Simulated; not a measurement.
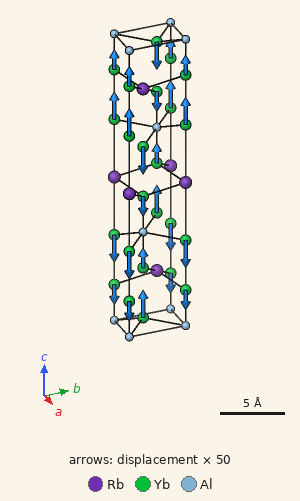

This is a relaxation of crystalline RbYb$_{4}$Al (a generated structure, set up in R-3m). The starting structure is drawn; blue arrows show the displacements (the part carried along by the change of the cell is left out), magnified 50 times.

The picture is a ball-and-stick view of the conventional cell (3 times the calculation's cell), seen slightly off an axis. Lengths and directions refer to the drawn axes.

Method: DFT PBE, scalar-relativistic, plane waves, PAW.

Input file:
```yaml
crystal:
  lattice:
    - [2.9633151016, 1.7108707716, 7.723882597]
    - [-2.9633151016, 1.7108707716, 7.723882597]
    - [0.0, -3.4217415432, 7.723882597]
  atoms:
    - { symbol: Rb, position: [0.5, 0.5, 0.5] }
    - { symbol: Yb, position: [0.7016312909, 0.7016312909, 0.7016312909] }
    - { symbol: Yb, position: [0.2983687091, 0.2983687091, 0.2983687091] }
    - { symbol: Yb, position: [0.8752590186, 0.8752590186, 0.8752590186] }
    - { symbol: Yb, position: [0.1247409814, 0.1247409814, 0.1247409814] }
    - { symbol: Al, position: [0.0, 0.0, 0.0] }
basis:
  ecutwfc: 420
kpoints:
  mp_grid: { grid: [6, 6, 6] }
hamiltonian:
  xc: pbe
scf:
  occupations: { method: gaussian, width: 0.1 }
output:
  forces: true
  stress: true
  eigenvalues: true
relax:
  adjacent_minimum: "off"
  f_tol: 0.01
  max_steps: 80
  cell: { stress_tol: 0.05 }
```

Run as
```bash
dft run input.yaml --threads 1 --pin off --max-ram 2560MiB --backend cpu --events-out ev --progress --plain --runs-dir out
```

Describe the change and its energy.

Answer. The largest moves relative to the cell, 0.046 Å, are those of Yb2 and Yb3. Yb2 goes along +c. Al and Rb stay in place. The volume changes by −1.2 %, with a = b 5.927 → 5.824 Å (−1.7 %), c 23.172 → 23.709 Å (+2.3 %). Some distances before and after: Yb2–Al6 3.516 → 3.475 Å, Rb1–Yb4 3.557 → 3.516 Å, Yb4–Al6 2.890 → 2.924 Å. The space group stays R-3m (No. 166). Over 4 accepted moves (5 points after the start) the energy falls by 2.9 meV per atom. The largest force component goes from 0.078 to 0.0003 eV/Å. The pressure goes from −0.08 to −0.01 GPa. The SCF was repeated once at an unchanged geometry on a basis and grid sized afresh for the cell, which shifted the energy by 0.1 meV per atom at most. The run took 7.6 min on 1 thread of Arm Neoverse N1, with other jobs on the host, peak memory 0.69 GiB.

Limits of the set-up: 4f states are treated without a Hubbard U.
